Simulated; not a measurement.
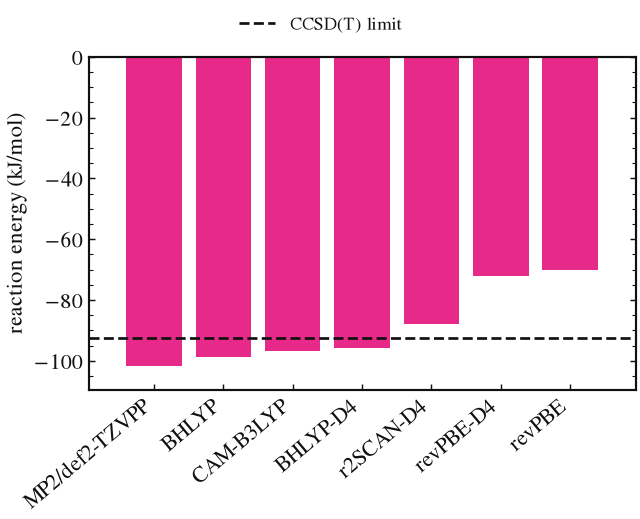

Electronic reaction energy of C₂H₉AlSi (C[SiH](C)[AlH2]) + BNH₄ (BN) → AlBNH₅ (B[NH][AlH2]) + C₂H₈Si (C[SiH2]C) (SMILES in brackets) at several levels (functionals in def2-TZVPP unless a basis is named), isolated molecules at PBE0-D4 triple-zeta geometries, minima by their frequencies, no zero-point or thermal terms. The line is frozen-core CCSD(T) at the basis limit (MP2 extrapolated from triple and quadruple zeta, plus CCSD(T) less MP2 in a smaller set). No dispersion term is added to BHLYP, CAM-B3LYP and revPBE. The distance of MP2/def2-TZVPP to the limit includes basis error.

Question: Which level comes closest to the line (CCSD(T) limit), and which misses most?

Answer: Closest BHLYP-D4 (−95.9 kJ/mol), against −92.4 kJ/mol; farthest revPBE (−70.1 kJ/mol).

Question: What do zero-point energy and temperature add?

Answer: Zero-point change −5.1 kJ/mol; at 298.15 K and 1 bar the CCSD(T) limit plus thermal terms gives an enthalpy of reaction of −100.0 and a free energy of −95.7 kJ/mol (harmonic PBE0-D4 modes, ideal gas).
